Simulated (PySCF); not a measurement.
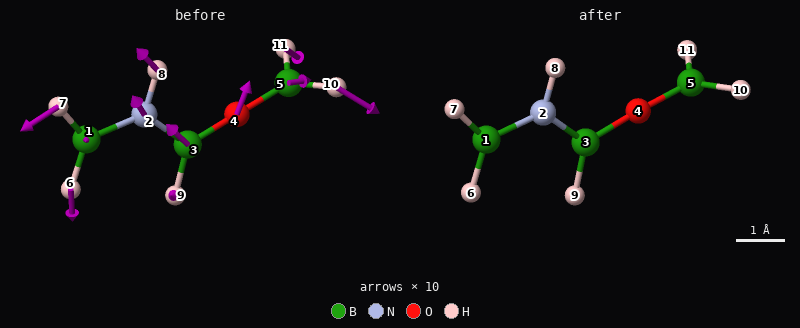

The structure of B$_{3}$NH$_{6}$O before (left) and after (right) a relaxation, at one scale. The purple arrows give the displacements, magnified 10 times.

A ball-and-stick model, seen at a tilt.

The start comes from GFN2-xTB. Its atoms were then displaced at random by about 0.01 Å.

Level of theory: PBE0-D3(BJ)/def2-SVP geometry optimisation, gas phase in PySCF. 

What changed between the two?

Answer. After 9 geometry steps the energy has fallen by 7.79 kcal/mol. H10 moves most after the best rigid fit: 0.11 Å. Largest moves by element: H 0.11 Å, B 0.08 Å, O 0.08 Å, N 0.06 Å. Near-neighbour distances that change, for instance: B3–O4 1.262 → 1.347 Å, B1–H6 1.135 → 1.207 Å, B5–H10 1.167 → 1.211 Å, B3–H9 1.165 → 1.205 Å. Among the angles between lasting bonds that change: B3–O4–B5 179.5° → 176.6°, B1–N2–B3 128.7° → 125.9°, O4–B3–H9 122.5° → 119.7°.

Cost: the PBE0-D3(BJ)/def2-SVP geometry optimisation behind this (11 atoms in its input) took 30 s of wall time on one thread of Arm Neoverse V1, with a peak memory of 0.4 GiB. The host was shared with other jobs.
